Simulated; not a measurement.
ClH3O2Si

The calculation's input:

```
crystal:
  periodic: [false, false, false]
  atoms:
    - {symbol: Si, position_ang: [-0.571066, 0.239048, 0.376150]}
    - {symbol: O, position_ang: [1.101160, 0.078665, -0.389843]}
    - {symbol: O, position_ang: [-1.089234, 0.606771, -1.039716]}
    - {symbol: H, position_ang: [0.415670, 0.292856, -1.199229]}
    - {symbol: H, position_ang: [-0.425158, 1.187876, 1.490600]}
    - {symbol: Cl, position_ang: [-0.912555, -1.598201, 1.211546]}
    - {symbol: H, position_ang: [1.481383, -0.807216, -0.449608]}
basis:
  gaussian: {orbitals: def2-TZVPP}
hamiltonian: {xc: pbe0, dispersion: d4}
output: {orbitals: {seedname: orbitals}}
```

Command:

```sh
dft run in.yaml --threads 2 --pin off --events-out ev --progress --plain --max-ram 4352MiB
```

A transition-state structure; geometry: PBE0-D4/def2-TZVP.

Level of theory: RKS PBE0-D4/def2-TZVPP.

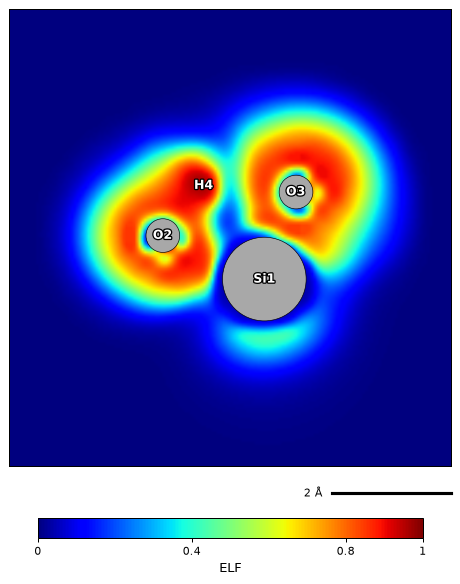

Figure 1. Electron localisation function on the plane of atoms Si1, O2 and H4. Grey discs cover the atomic cores.

Q: What do the fields say about this system?

A:
- The plane passes through Si, O and H nuclei.
- Si–O (1.55 Å): the ELF peaks at about 0.85 between the atoms: a short, strongly polar bond.
- The ELF also peaks beside O2 and O3, away from the bonds: lone-pair regions.

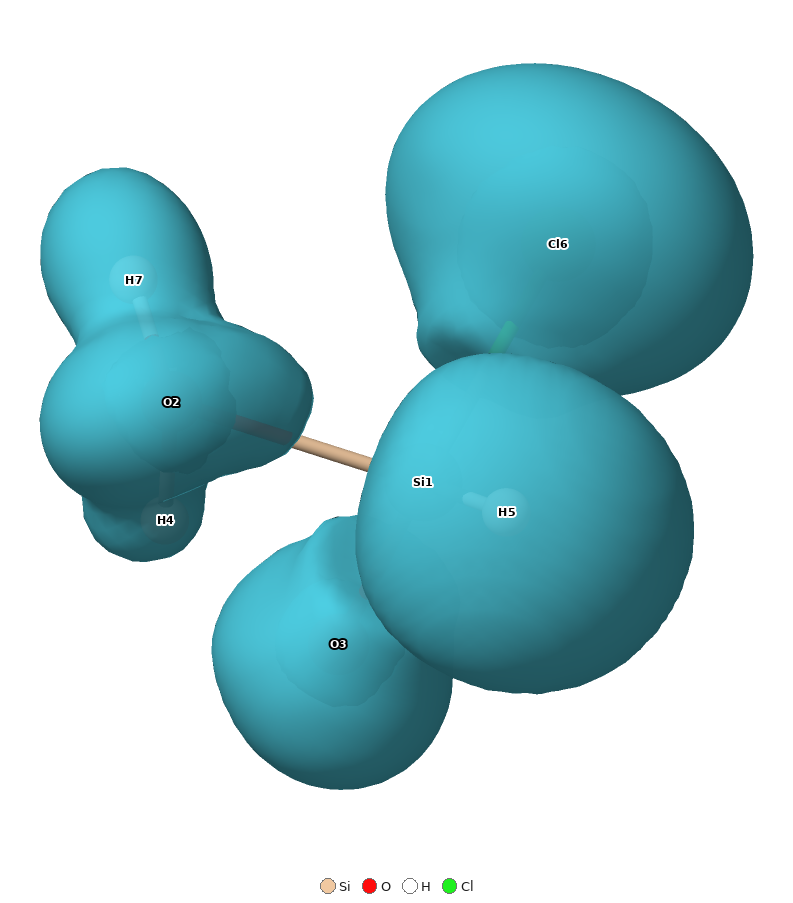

Figure 2. Isosurface of the electron localisation function at 0.75 (cyan), seen across its widest extent. Only the valence region is drawn (cores and ρ < 0.01 e/Å³ removed).

Q: What do the ELF domains correspond to?

A: The ELF exceeds this value in one region around a hydrogen nucleus, one region on Cl in which the atom's valence shell and bonds are merged, one region wrapped around O (its lone pairs, merged into a ring or cap) and one joined region spread over several atoms (H, O), in which their bonds and any lone pairs are merged. Along the contacts the grid gives the following. Si–Cl (2.05 Å): the ELF peaks at about 0.85 between the atoms (a shared but strongly polarised pair).

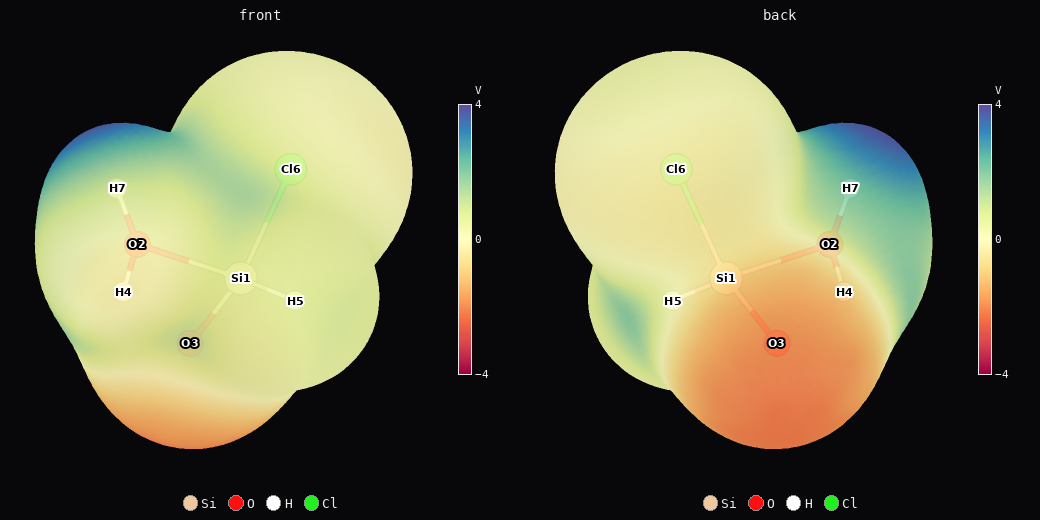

Figure 3. The electrostatic potential painted on the density surface at 0.002 e/bohr³, seen from the front and from behind; the colour scale runs from red (negative) to blue (positive).

Q: Where is the surface potential most negative and most positive?

A: The most negative region (about −2.2 V) lies over O3, the most positive (about +3.8 V) over H7. O3 is a likely acceptor of a hydrogen bond.

Timing: the PBE0-D4/def2-TZVPP run behind this (7 atoms in its input) took 3.2 s of wall time on 2 threads of Arm Neoverse V2. The host was shared, so the time is rough. The program was a development build.
